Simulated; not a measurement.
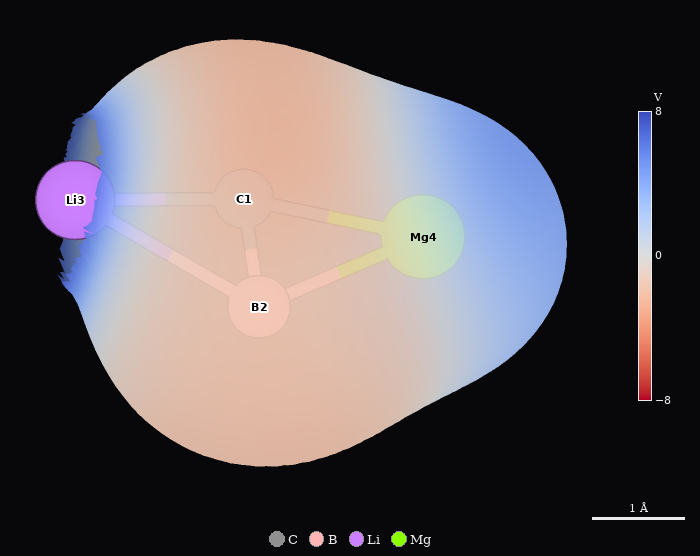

Figure 1: CBLiMg (SMILES [Li-]1[B]2[Mg][C+]12). The electrostatic potential painted on the density surface at 0.004 e/bohr³, seen at a tilt; red is negative and blue positive.

Geometry: B3LYP-D4/def2-TZVP.

Level of theory: isolated molecule in a Gaussian basis; Kohn-Sham density functional theory, functional PBE0.

> Describe the electrostatic potential map.

The most negative region (about −2.3 V, or −53 kcal/mol for a unit charge) lies over the π face of C1, the most positive (about +6.0 V, or +138 kcal/mol for a unit charge) over Li3.

> How polar is the molecule by this calculation?

Its dipole moment is 2.45 D.

Cost: the run behind this (4 atoms in its input) needed 10 s (wall time) on one thread of Intel Xeon at 2.5 GHz (Skylake/Cascade Lake). The host was shared with other jobs. The program was a development build.
